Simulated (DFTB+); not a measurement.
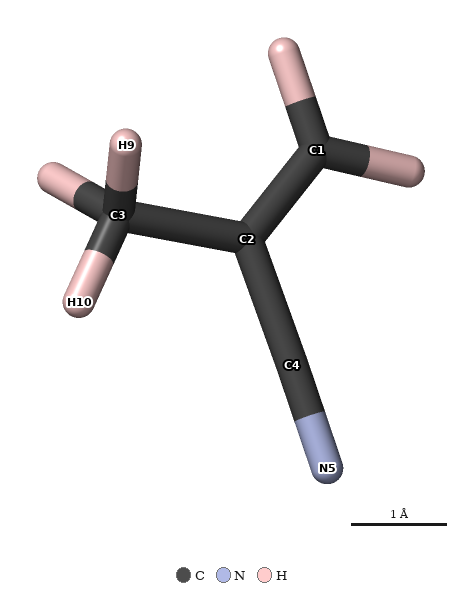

Figure 1. The input geometry (stick view, seen at a tilt; atoms are numbered from 1 in the order of the input). Bond lengths as drawn: C–C 1.33 to 1.50 Å, C–H 1.08 to 1.09 Å and C–N 1.15 Å.

Geometry relaxation of C4H5N (part 1 of 2)

C4H5N (methacrylonitrile), computed with DFTB2, R-SCC (DFTB+ 25.1).

The geometry comes from this level: GFN2-xTB.

Input file (dftb_in.hsd):
```
Geometry = GenFormat {
  10 C
  C N H
     1  1     -1.327820      0.236600      0.511430
     2  1     -0.175540      0.132480     -0.147530
     3  1      1.046990     -0.557520      0.390230
     4  1     -0.048520      0.693390     -1.442080
     5  2      0.074290      1.135650     -2.492630
     6  3     -2.179900      0.740970      0.089050
     7  3     -1.446100     -0.183430      1.496440
     8  3      0.819800     -1.597470      0.621040
     9  3      1.378290     -0.071990      1.306980
    10  3      1.858500     -0.528690     -0.332930
}

Driver = gDIIS {
  MovedAtoms = 1:-1
  MaxForceComponent = 0.001
  MaxSteps = 100
  AppendGeometries = Yes
}

Hamiltonian = DFTB {
  SCC = Yes
  SlaterKosterFiles = Type2FileNames {
    Prefix = "slakos/"
    Separator = ""
    Suffix = ".spl"
    LowerCaseTypeName = Yes
  }
  MaxAngularMomentum = {
    C = "p"
    N = "p"
    H = "s"
  }
  Charge = 0
}

Analysis = {
  PrintForces = Yes
}

Options = {
  WriteResultsTag = Yes
}

ParserOptions = {
  ParserVersion = 14
}
```

Hardware: 1 thread of Intel Xeon (Granite Rapids), 32 GiB of memory available, shared host.

Launch command:
```bash
dftb+ > dftb.out
```

What the program printed:
```
|  DFTB+ development version (commit: a23bfb2)

Reading input file 'dftb_in.hsd'
Parser version: 14

--------------------------------------------------------------------------------
Reading SK-files:
./slakos/cc.spl
./slakos/cn.spl
./slakos/ch.spl
./slakos/nn.spl
./slakos/nh.spl
./slakos/hh.spl
Done.
WARNING!
-> This driver is deprecated and will be removed in future versions.
Please use the GeometryOptimisation driver instead.
Path: dftbplusinput/Driver/gDIIS
Line: 16-21 (File: dftb_in.hsd)

Processed input in HSD format written to 'dftb_pin.hsd'

Starting initialization...
--------------------------------------------------------------------------------
OpenMP threads:              1
Chosen random seed:          385650647
Current stacksize:           unlimited
Mode:                        Modified gDIIS relaxation
WARNING!
-> This geometry optimisation method requires force related energies for accurate minimisation.
Self consistent charges:     Yes
SCC-tolerance:                 0.100000E-04
Max. scc iterations:                    100
Shell resolved Hubbard:      No
Spin polarisation:           No
Nr. of up electrons:            13.000000
Nr. of down electrons:          13.000000
Periodic boundaries:         No
Electronic solver:           Relatively robust
Mixer:                       Broyden mixer
Mixing parameter:                  0.200000
Nr. of chrg. vec. in memory:            100
Max. SCC-cycles:                        100
Nr. of moved atoms:                      10
Max. nr. of geometry steps:             100
Force tolerance:               0.100000E-02
Electronic temperature:              0.100000E-07 H      0.272114E-06 eV
Initial charges:             Set automatically (system chrg:   0.000E+00)
Included shells:             C:  s, p
                             N:  s, p
                             H:  s
Extra options:
                             Mulliken analysis
Force type                   original

--------------------------------------------------------------------------------

***  Geometry step: 0

 iSCC Total electronic   Diff electronic      SCC error
    1   -0.11569174E+02    0.00000000E+00    0.54761017E+00
    2   -0.11583364E+02   -0.11569174E+02    0.28060090E+00
    3   -0.11588268E+02   -0.14189921E-01    0.10158785E+00
    4   -0.11588472E+02   -0.49044197E-02    0.15733206E-01
    5   -0.11588500E+02   -0.20320248E-03    0.94619560E-02
    6   -0.11588504E+02   -0.28339059E-04    0.97902489E-03
    7   -0.11588504E+02   -0.38384512E-05    0.32942990E-03
    8   -0.11588504E+02   -0.92656196E-07    0.29052694E-04
    9   -0.11588504E+02   -0.62536785E-08    0.13224001E-04
   10   -0.11588504E+02   -0.73125506E-10    0.13867610E-05

Total Energy:                      -11.0988622677 H         -302.0154 eV
Extrapolated to 0K:                -11.0988622677 H         -302.0154 eV
Total Mermin free energy:          -11.0988622677 H         -302.0154 eV
Force related energy:              -11.0988622677 H         -302.0154 eV

Maximal force component:             0.217605E-01
Averaged force norm:                 0.130746E-01

--------------------------------------------------------------------------------

***  Geometry step: 1

 iSCC Total electronic   Diff electronic      SCC error
    1   -0.11586198E+02    0.00000000E+00    0.85489290E-02
    2   -0.11586201E+02    0.23063205E-02    0.50412825E-02
    3   -0.11586203E+02   -0.35967427E-05    0.13786118E-02
    4   -0.11586203E+02   -0.13985607E-05    0.13379983E-03
    5   -0.11586203E+02   -0.90098613E-07    0.64640230E-04
    6   -0.11586203E+02   -0.21475905E-08    0.36043785E-04
    7   -0.11586203E+02   -0.16298429E-09    0.20610324E-05

Total Energy:                      -11.0959782669 H         -301.9369 eV
Extrapolated to 0K:                -11.0959782669 H         -301.9369 eV
Total Mermin free energy:          -11.0959782669 H         -301.9369 eV
Force related energy:              -11.0959782669 H         -301.9369 eV

Maximal force component:             0.636864E-01
Averaged force norm:                 0.314370E-01

--------------------------------------------------------------------------------

***  Geometry step: 2

 iSCC Total electronic   Diff electronic      SCC error
    1   -0.11602016E+02    0.00000000E+00    0.87872398E-02
    2   -0.11602021E+02   -0.15812902E-01    0.50355846E-02
    3   -0.11602023E+02   -0.50915171E-05    0.13654163E-02
    4   -0.11602023E+02   -0.19238591E-05    0.13368320E-03
    5   -0.11602023E+02   -0.74279543E-07    0.66141706E-04
    6   -0.11602023E+02   -0.18602471E-08    0.32608656E-04
    7   -0.11602023E+02   -0.23323388E-09    0.20446741E-05

Total Energy:                      -11.0986031920 H         -302.0084 eV
Extrapolated to 0K:                -11.0986031920 H         -302.0084 eV
Total Mermin free energy:          -11.0986031920 H         -302.0084 eV
Force related energy:              -11.0986031920 H         -302.0084 eV

Maximal force component:             0.269018E-01
Averaged force norm:                 0.139888E-01

--------------------------------------------------------------------------------

***  Geometry step: 3

 iSCC Total electronic   Diff electronic      SCC error
    1   -0.11581631E+02    0.00000000E+00    0.79824293E-02
    2   -0.11581633E+02    0.20391589E-01    0.54863164E-02
    3   -0.11581634E+02   -0.17555207E-05    0.67574669E-03
    4   -0.11581634E+02   -0.11345495E-05    0.13113408E-03
    5   -0.11581634E+02   -0.51940452E-07    0.69335285E-04
    6   -0.11581634E+02   -0.46051163E-09    0.43826929E-05

Total Energy:                      -11.0996636528 H         -302.0372 eV
Extrapolated to 0K:                -11.0996636528 H         -302.0372 eV
Total Mermin free energy:          -11.0996636528 H         -302.0372 eV
Force related energy:              -11.0996636528 H         -302.0372 eV

Maximal force component:             0.974416E-02
Averaged force norm:                 0.663127E-02

--------------------------------------------------------------------------------

***  Geometry step: 4

 iSCC Total electronic   Diff electronic      SCC error
    1   -0.11574834E+02    0.00000000E+00    0.38542036E-02
    2   -0.11574834E+02    0.68000865E-02    0.25649045E-02
    3   -0.11574834E+02   -0.29700468E-06    0.26801073E-03
    4   -0.11574834E+02   -0.18884955E-06    0.56106819E-04
    5   -0.11574834E+02   -0.99146611E-08    0.23263103E-04
    6   -0.11574834E+02   -0.19082869E-09    0.64878159E-05

Total Energy:                      -11.1000505053 H         -302.0477 eV
Extrapolated to 0K:                -11.1000505053 H         -302.0477 eV
Total Mermin free energy:          -11.1000505053 H         -302.0477 eV
Force related energy:              -11.1000505053 H         -302.0477 eV

Maximal force component:             0.689376E-02
Averaged force norm:                 0.446699E-02

--------------------------------------------------------------------------------

***  Geometry step: 5

 iSCC Total electronic   Diff electronic      SCC error
    1   -0.11573180E+02    0.00000000E+00    0.13546444E-02
    2   -0.11573180E+02    0.16541293E-02    0.83625332E-03
    3   -0.11573180E+02   -0.47098144E-07    0.24591918E-03
    4   -0.11573180E+02   -0.23151776E-07    0.21522771E-04
    5   -0.11573180E+02   -0.16498181E-08    0.57613235E-05

Total Energy:                      -11.1001289177 H         -302.0499 eV
Extrapolated to 0K:                -11.1001289177 H         -302.0499 eV
Total Mermin free energy:          -11.1001289177 H         -302.0499 eV
Force related energy:              -11.1001289177 H         -302.0499 eV

Maximal force component:             0.526755E-02
Averaged force norm:                 0.356294E-02

--------------------------------------------------------------------------------

***  Geometry step: 6

 iSCC Total electronic   Diff electronic      SCC error
    1   -0.11566773E+02    0.00000000E+00    0.28036899E-02
    2   -0.11566774E+02    0.64072576E-02    0.17109732E-02
    3   -0.11566774E+02   -0.40042844E-06    0.41894898E-03
    4   -0.11566774E+02   -0.13823055E-06    0.35909658E-04
    5   -0.11566774E+02   -0.63762826E-08    0.10825479E-04
    6   -0.11566774E+02   -0.21736746E-09    0.59690220E-05

Total Energy:                      -11.1003193410 H         -302.0551 eV
Extrapolated to 0K:                -11.1003193410 H         -302.0551 eV
Total Mermin free energy:          -11.1003193410 H         -302.0551 eV
Force related energy:              -11.1003193410 H         -302.0551 eV

Maximal force component:             0.307246E-02
Averaged force norm:                 0.202211E-02

--------------------------------------------------------------------------------

***  Geometry step: 7

 iSCC Total electronic   Diff electronic      SCC error
    1   -0.11564196E+02    0.00000000E+00    0.10395006E-02
    2   -0.11564197E+02    0.25771680E-02    0.54887787E-03
    3   -0.11564197E+02   -0.15914832E-06    0.23909218E-03
    4   -0.11564197E+02   -0.66386031E-07    0.55287076E-04
    5   -0.11564197E+02   -0.45613611E-08    0.10260752E-04
    6   -0.11564197E+02   -0.14945201E-09    0.17953313E-05

Total Energy:                      -11.1003801075 H         -302.0567 eV
Extrapolated to 0K:                -11.1003801075 H         -302.0567 eV
Total Mermin free energy:          -11.1003801075 H         -302.0567 eV
Force related energy:              -11.1003801075 H         -302.0567 eV

Maximal force component:             0.183211E-02
Averaged force norm:                 0.122859E-02

--------------------------------------------------------------------------------

***  Geometry step: 8

 iSCC Total electronic   Diff electronic      SCC error
    1   -0.11571459E+02    0.00000000E+00    0.45041783E-02
    2   -0.11571460E+02   -0.72624166E-02    0.29570636E-02
    3   -0.11571460E+02   -0.79493344E-06    0.65517958E-03
    4   -0.11571460E+02   -0.28590809E-06    0.85985733E-04
    5   -0.11571460E+02   -0.24609133E-07    0.28932097E-04
    6   -0.11571460E+02   -0.52623328E-09    0.11678649E-04
    7   -0.11571460E+02   -0.26025404E-10    0.93607888E-06

Total Energy:                      -11.1000893412 H         -302.0488 eV
Extrapolated to 0K:                -11.1000893412 H         -302.0488 eV
Total Mermin free energy:          -11.1000893412 H         -302.0488 eV
Force related energy:              -11.1000893412 H         -302.0488 eV

Maximal force component:             0.934262E-02
Averaged force norm:                 0.564723E-02

--------------------------------------------------------------------------------

***  Geometry step: 9

 iSCC Total electronic   Diff electronic      SCC error
    1   -0.11567709E+02    0.00000000E+00    0.24704514E-02
    2   -0.11567709E+02    0.37517109E-02    0.16003811E-02
    3   -0.11567709E+02   -0.21018034E-06    0.35226158E-03
    4   -0.11567709E+02   -0.71373178E-07    0.25759554E-04
    5   -0.11567709E+02   -0.44668962E-08    0.15043125E-04
    6   -0.11567709E+02   -0.11356782E-09    0.48569164E-05

Total Energy:                      -11.1003192997 H         -302.0551 eV
Extrapolated to 0K:                -11.1003192997 H         -302.0551 eV
Total Mermin free energy:          -11.1003192997 H         -302.0551 eV
Force related energy:              -11.1003192997 H         -302.0551 eV

Maximal force component:             0.516433E-02
Averaged force norm:                 0.309005E-02

--------------------------------------------------------------------------------

***  Geometry step: 10

 iSCC Total electronic   Diff electronic      SCC error
    1   -0.11563252E+02    0.00000000E+00    0.28258186E-02
    2   -0.11563252E+02    0.44566962E-02    0.18060040E-02
    3   -0.11563253E+02   -0.32474648E-06    0.39216347E-03
    4   -0.11563253E+02   -0.10510668E-06    0.31314381E-04
    5   -0.11563253E+02   -0.56374798E-08    0.10583895E-04
    6   -0.11563253E+02   -0.17329427E-09    0.50453560E-05

Total Energy:                      -11.1004177151 H         -302.0577 eV
Extrapolated to 0K:                -11.1004177151 H         -302.0577 eV
Total Mermin free energy:          -11.1004177151 H         -302.0577 eV
Force related energy:              -11.1004177151 H         -302.0577 eV

Maximal force component:             0.750187E-03
Averaged force norm:                 0.567219E-03

Geometry converged

--------------------------------------------------------------------------------
--------------------------------------------------------------------------------
SCC                                    +       0.02 ( 81.4%)       0.03 ( 86.7%)
--------------------------------------------------------------------------------
Missing                                +       0.01 ( 18.6%)       0.00 ( 13.3%)
Total                                  =       0.03 (100.0%)       0.03 (100.0%)
--------------------------------------------------------------------------------
```

The DFTB+ run behind this (10 atoms in its input) took 0.08 s of wall time on one thread of Intel Xeon 6975P-C (Granite Rapids). The machine was shared, so the time is rough.
